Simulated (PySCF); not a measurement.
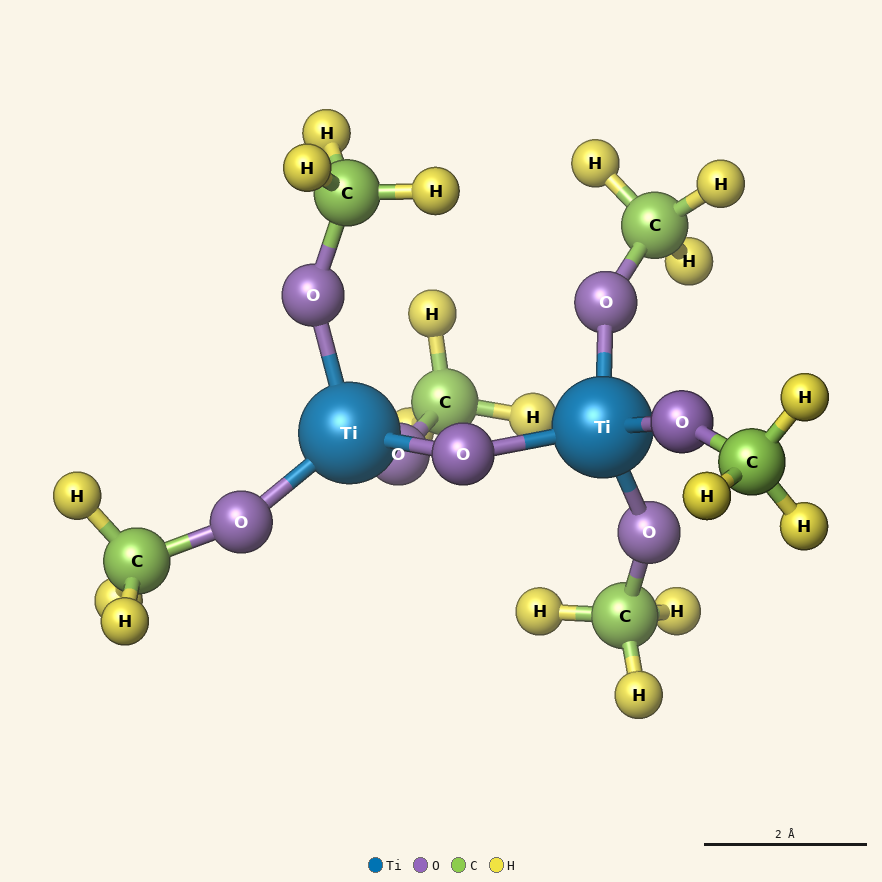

Depth is shown by fading: the farther an atom, the more it takes the colour of the background. The species is neutral and a spin singlet. The computed structure is the end point of a PBE0-D3(BJ)/def2-SVP optimisation. No frequency run is at hand to confirm it as a minimum. Masses are those of the most abundant isotopes; constants are for the rigid equilibrium geometry.

> Classify the rotor and give the rotational constants (GHz).

An asymmetric top (C1): A = 0.536, B = 0.284, C = 0.272 GHz. Ray's parameter κ is −0.91, close to the prolate limit.

Run time: the PBE0-D3(BJ)/def2-SVP geometry optimisation behind this (33 atoms in its input) needed 24 min of wall time on 2 threads of AMD EPYC 9R45, with a peak memory of 4 GiB. The host was shared with other jobs, which can slow a run.
